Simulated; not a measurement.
## Electronic structure of C3H9KN (SMILES CC(C)[NH2+][K]) (charge +1) in real space

The calculation's input:

```
basis:
  gaussian: {orbitals: def2-SVPD}
crystal:
  periodic: [false, false, false]
  atoms:
    - {symbol: C, position_ang: [-0.892169, -2.118595, 0.683867]}
    - {symbol: C, position_ang: [0.293454, -1.266755, 0.272894]}
    - {symbol: C, position_ang: [0.257645, 0.116041, 0.894831]}
    - {symbol: K, position_ang: [1.684637, -2.275372, 3.361179]}
    - {symbol: N, position_ang: [1.547330, -1.949206, 0.667766]}
    - {symbol: H, position_ang: [-1.831686, -1.661404, 0.354920]}
    - {symbol: H, position_ang: [-0.956907, -2.229444, 1.777653]}
    - {symbol: H, position_ang: [-0.845356, -3.121295, 0.240853]}
    - {symbol: H, position_ang: [0.261337, -1.146895, -0.821711]}
    - {symbol: H, position_ang: [-0.635815, 0.663015, 0.574727]}
    - {symbol: H, position_ang: [0.226446, 0.069409, 1.994691]}
    - {symbol: H, position_ang: [1.128719, 0.715849, 0.602741]}
    - {symbol: H, position_ang: [1.603247, -2.838410, 0.166541]}
    - {symbol: H, position_ang: [2.336702, -1.412631, 0.301685]}
total_charge: 1
hamiltonian: {xc: {name: PBE0}}
output: {forces: true, orbitals: {seedname: orbitals}}
```

Launched as:

```sh
dft run input.yaml --threads 2 --pin off --max-ram 4350MiB --events-out events.jsonl --progress --plain --runs-dir runs
```

Geometry: PBE0-D3(BJ)/pcseg-1.

The calculation used isolated molecule in a Gaussian basis; Kohn-Sham density functional theory, functional PBE0.

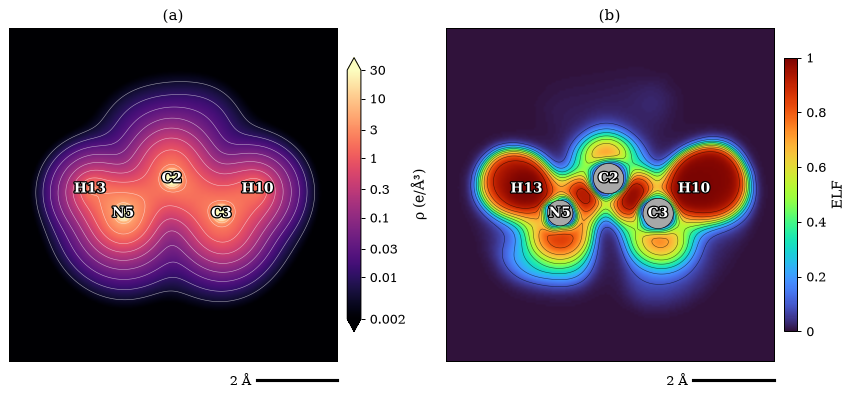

Figure 1. (a) total electron density; (b) ELF on the plane of atoms C2, N5 and H13. Grey discs cover the atomic cores in the ELF map.

> Interpret the plot.

The plane passes through C, N and H nuclei. C–N (1.48 Å): ρ at the midpoint is about 1.8 e/Å³; the ELF peaks at about 0.90 between the atoms, as expected for a covalent bond. C–C (1.52 Å): ρ at the midpoint is about 1.7 e/Å³; the ELF peaks at about 0.95 between the atoms (a shared electron pair). N–H (1.02 Å): ρ at the midpoint is about 2.8 e/Å³; the ELF climbs to about 1 towards the hydrogen, as it does in any bond to H (an ordinary covalent bond to hydrogen). C–H (1.10 Å): ρ is about 1.9 e/Å³ halfway; the ELF climbs to about 1 towards the hydrogen (an ordinary covalent bond to hydrogen).

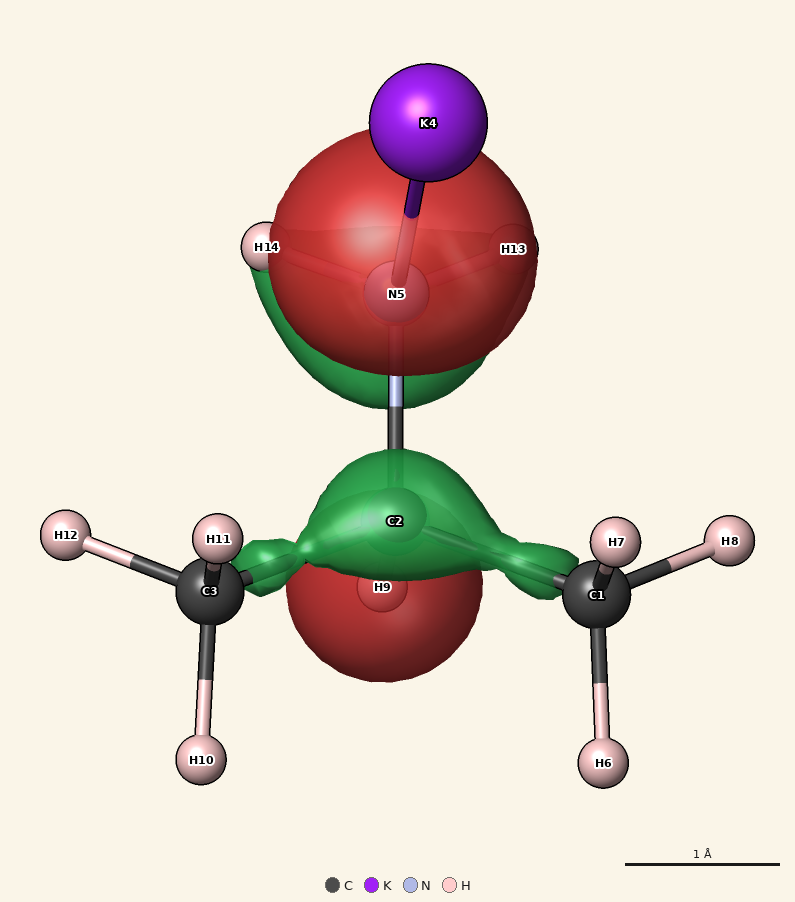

Figure 2. The HOMO at ±0.2 Å⁻³ᐟ² (green and red are the two phases), seen across its widest extent.

> Describe this orbital and give its energy.

It lies mainly on N5 (about 55 %), C2 (about 15 %) and H9 (about 10 %). Its energy is −11.74 eV.

Cost: the run behind this (14 atoms in its input) needed 3.3 s (wall time) on 2 threads of AMD EPYC 9R45 (Zen 5). The host was shared with other jobs. The program was a development build.
